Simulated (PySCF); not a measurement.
# C5H13N (N-butylmethylamine) at 4 levels

Wanted: a comparison of 4 runs (B2PLYP/6-31G*, B3LYP/6-31G*, PBE0/6-31G*, wB97X/6-31G*) of C5H13N (N-butylmethylamine). The job is set up through a Python script.

The calculation is run with PySCF 2.14.0.

1 further run of the same task is left out (set aside as unsound or not needed).

### Step 1. Starting point

The species is C5H13N (19 atoms), meant as a singlet with charge 0. As SMILES, `CCCCNC`. The coordinates come from a GFN2-xTB relaxation. This is one conformer, not always the lowest.

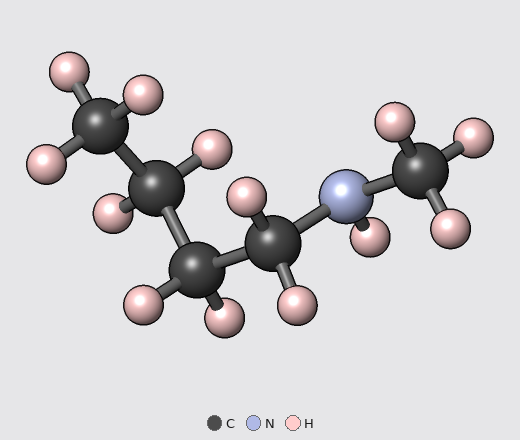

The structure, seen from a chosen angle (carbon dark grey, nitrogen light blue, hydrogen pink).

### Step 2. A single-point energy at B2PLYP/6-31G(d) (spherical functions) (run 1)

The input, calc.py:

```python
# CCCCNC
from pyscf import gto, dft, mp

mol = gto.Mole()
mol.atom = [
    ('C', (-2.228100, -0.616530, -0.590440)),
    ('C', (-1.417630, 0.667290, -0.719770)),
    ('C', (-0.010850, 0.433810, -1.271050)),
    ('C', (0.906030, -0.287440, -0.285140)),
    ('N', (1.017950, 0.454200, 0.956370)),
    ('C', (1.887730, -0.183670, 1.919590)),
    ('H', (-3.240260, -0.390790, -0.262570)),
    ('H', (-1.778610, -1.284460, 0.138770)),
    ('H', (-2.284540, -1.133660, -1.546510)),
    ('H', (-1.332350, 1.141740, 0.258450)),
    ('H', (-1.943920, 1.353280, -1.388040)),
    ('H', (0.435930, 1.400520, -1.519330)),
    ('H', (-0.067170, -0.152430, -2.190830)),
    ('H', (0.496000, -1.271760, -0.042480)),
    ('H', (1.890870, -0.450550, -0.763540)),
    ('H', (1.357010, 1.391570, 0.756720)),
    ('H', (1.455730, -1.146480, 2.195580)),
    ('H', (2.907920, -0.362130, 1.542580)),
    ('H', (1.948250, 0.437510, 2.811650)),
]
mol.max_memory = 1860
mol.basis = '6-31g*'
mol.verbose = 4
mol.build()

mf = dft.RKS(mol, xc='0.53*HF + 0.47*B88, 0.73*LYP')
mf.conv_tol = 1e-10
mf.grids.level = 5
mf.kernel()
if not mf.converged:
    mf = mf.newton().run(mf.mo_coeff, mf.mo_occ)

pt = mp.MP2(mf, frozen=6).run()
energy = mf.e_tot + 0.27 * pt.e_corr
print('PT2 part  %.8f' % (0.27 * pt.e_corr))
print('E(%s) = %.9f' % ('B2PLYP', energy))
```

The run is started by

```console
OMP_NUM_THREADS=1 python calc.py
```

Log:

```text
PySCF version 2.14.0

[... 89 lines left out ...]
converged SCF energy = -252.496620890352
[... 1 line left out ...]
******** <class 'pyscf.mp.mp2.RMP2'> ********
nocc = 19, nmo = 104
frozen orbitals 6
E(RMP2) = -253.486455446176  E_corr = -0.989834555823819
E(SCS-RMP2) = -253.479522806533  E_corr = -0.982901916180245
E_corr(same-spin) = -0.236422558625005
E_corr(oppo-spin) = -0.753411997198814
PT2 part  -0.26725533
E(B2PLYP) = -252.763876220
```

Run time: 44 s. Hardware: 1 thread of Intel Xeon at 2.70GHz, shared host; peak memory 0.6 GiB.

### Step 3. The energy at B3LYP/6-31G(d) (spherical functions) (run 2)

The input, input.py:

```python
from pyscf import gto, dft

mol = gto.M(
    atom='''
C     -4.210499    -1.165073    -1.115770
C     -2.678932     1.260995    -1.360168
C     -0.020504     0.819782    -2.401936
C      1.712149    -0.543183    -0.538837
N      1.923647     0.858314     1.807277
C      3.567293    -0.347086     3.627499
H     -6.123204    -0.738486    -0.496185
H     -3.361086    -2.427278     0.262237
H     -4.317155    -2.142307    -2.922480
H     -2.517777     2.157576     0.488400
H     -3.673476     2.557329    -2.623015
H      0.823788     2.646599    -2.871118
H     -0.126933    -0.288051    -4.140069
H      0.937304    -2.403278    -0.080276
H      3.573226    -0.851416    -1.442881
H      2.564377     2.629686     1.429994
H      2.750931    -2.166533     4.149045
H      5.495172    -0.684327     2.915054
H      3.681659     0.826774     5.313248
''',
    max_memory=1860,
    charge=0,
    unit='bohr',
    basis='6-31g*',
    verbose=3,
)

calc0 = dft.RKS(mol)
calc0.xc = 'b3lyp'
calc0.conv_tol = 1e-10
calc0.grids.level = 5
calc0.kernel()
if not calc0.converged:
    calc0 = calc0.newton().run(calc0.mo_coeff, calc0.mo_occ)

energy = calc0.e_tot
print(f'total energy: {energy:.8f} hartree')
```

The run is started by

```console
OMP_NUM_THREADS=1 python input.py
```

Log:

```text
converged SCF energy = -253.099792512348
total energy: -253.09979251 hartree
```

Wall time 39 s (1 thread of Intel Xeon at 2.70GHz, shared host); peak memory 0.6 GiB.

### Step 4. The energy at PBE0/6-31G(d) (spherical functions) (run 3)

calc.py, as its differences from that of step 2:

```diff
@@ -1,6 +1,5 @@
-# CCCCNC
-from pyscf import gto, dft, mp
+from pyscf import gto, dft
 
-mol = gto.Mole()
-mol.atom = [
+system = gto.Mole()
+system.atom = [
     ('C', (-2.228100, -0.616530, -0.590440)),
@@ -25,17 +24,16 @@
 ]
-mol.max_memory = 1860
-mol.basis = '6-31g*'
-mol.verbose = 4
-mol.build()
+system.max_memory = 1860
+system.spin = 0
+system.verbose = 3
+system.basis = '6-31g*'
+system.build()
 
-mf = dft.RKS(mol, xc='0.53*HF + 0.47*B88, 0.73*LYP')
-mf.conv_tol = 1e-10
-mf.grids.level = 5
-mf.kernel()
-if not mf.converged:
-    mf = mf.newton().run(mf.mo_coeff, mf.mo_occ)
+ks = dft.RKS(system, xc='pbe0')
+ks.grids.level = 5
+ks.conv_tol = 1e-10
+ks.kernel()
+if not ks.converged:
+    ks = ks.newton().run(ks.mo_coeff, ks.mo_occ)
 
-pt = mp.MP2(mf, frozen=6).run()
-energy = mf.e_tot + 0.27 * pt.e_corr
-print('PT2 part  %.8f' % (0.27 * pt.e_corr))
-print('E(%s) = %.9f' % ('B2PLYP', energy))
+etot = ks.e_tot
+print('E = %.10f Eh' % etot)
```

The run is started by

```console
OMP_NUM_THREADS=1 python calc.py
```

Log:

```text
converged SCF energy = -252.785090870041
E = -252.7850908700 Eh
```

It took 40 s on 1 thread of Intel Xeon at 2.70GHz, shared host; peak memory 0.6 GiB.

### Step 5. The energy at wB97X/6-31G(d) (spherical functions) (run 4)

The input, run.py:

```python
from pyscf import gto, dft

system = gto.M(
    atom='''
C     -4.210499    -1.165073    -1.115770
C     -2.678932     1.260995    -1.360168
C     -0.020504     0.819782    -2.401936
C      1.712149    -0.543183    -0.538837
N      1.923647     0.858314     1.807277
C      3.567293    -0.347086     3.627499
H     -6.123204    -0.738486    -0.496185
H     -3.361086    -2.427278     0.262237
H     -4.317155    -2.142307    -2.922480
H     -2.517777     2.157576     0.488400
H     -3.673476     2.557329    -2.623015
H      0.823788     2.646599    -2.871118
H     -0.126933    -0.288051    -4.140069
H      0.937304    -2.403278    -0.080276
H      3.573226    -0.851416    -1.442881
H      2.564377     2.629686     1.429994
H      2.750931    -2.166533     4.149045
H      5.495172    -0.684327     2.915054
H      3.681659     0.826774     5.313248
''',
    basis='6-31g*',
    max_memory=1860,
    unit='bohr',
    verbose=3,
)

mf = dft.RKS(system, xc='wb97x')
mf.grids.level = 5
mf.conv_tol = 1e-10
mf.kernel()
if not mf.converged:
    mf = mf.newton().run(mf.mo_coeff, mf.mo_occ)

e_tot = mf.e_tot
print('E(%s) = %.9f' % ('WB97X', e_tot))
```

The run is started by

```console
OMP_NUM_THREADS=1 python run.py
```

Log:

```text
converged SCF energy = -253.033557756903
E(WB97X) = -253.033557757
```

Wall time 88 s (1 thread of Intel Xeon at 2.70GHz, shared host); peak memory 0.6 GiB.

### Step 6. Overview of the runs

```tsv
run	level	frozen core orbitals	energy (Eh)	dipole moment (D)	HOMO energy (eV)	LUMO energy (eV)	wall time
1	B2PLYP/6-31G* (spherical functions)	6	-252.763876	1.02	-7.47	3.82	44 s
2	B3LYP/6-31G* (spherical functions)	–	-253.099793	0.96	-5.82	2.27	39 s
3	PBE0/6-31G* (spherical functions)	–	-252.785091	0.99	-6.08	2.60	40 s
4	wB97X/6-31G* (spherical functions)	–	-253.033558	1.01	-8.54	4.76	88 s
```

### Step 7. Summary of results

| quantity | value |
| --- | --- |
| run 4: total energy | -253.03356 Eh |
| run 4: dipole moment | 1.01 D |
| run 4: HOMO energy | -8.54 eV |
| run 4: LUMO energy | 4.76 eV |
| run 4: HOMO–LUMO gap | 13.30 eV |

In words: The dipole moment (its size) runs from 0.96 D (B3LYP/6-31G*) to 1.02 D (B2PLYP/6-31G*). A double hybrid's value is that of its SCF part. The HOMO–LUMO gap runs from 8.09 eV (B3LYP/6-31G*) to 13.30 eV (wB97X/6-31G*). Totals of different functionals can't be ranked against each other. All runs together took 3.5 min, the longest 88 s.
